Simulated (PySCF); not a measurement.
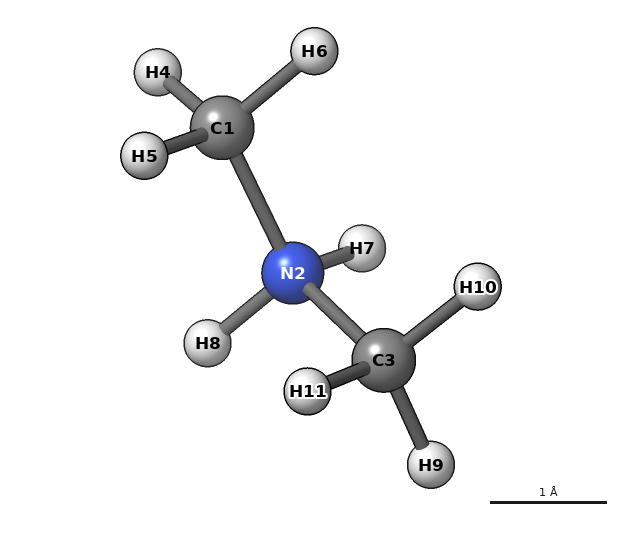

Orthographic view with a scale bar. State: charge +1, singlet. Computed geometry: PBE0-D3(BJ)/def2-SVP optimisation. No frequency run is at hand to confirm it as a minimum.

Write Cartesian coordinates in Å in the frame of the picture: x to the right, y up, z towards the viewer, origin at the mean of the atomic positions.

```xyz
11
C2H8N
C   -0.68   1.08  -0.04
N   -0.06  -0.18  -0.54
C    0.73  -0.94   0.47
H   -1.23   1.56  -0.85
H   -1.35   0.84   0.79
H    0.12   1.74   0.31
H    0.54   0.03  -1.35
H   -0.80  -0.79  -0.92
H    1.13  -1.84   0.00
H    1.54  -0.30   0.83
H    0.06  -1.21   1.30
```

Run time: the PBE0-D3(BJ)/def2-SVP geometry optimisation behind this (11 atoms in its input) took 5 s on one thread (processor not recorded).
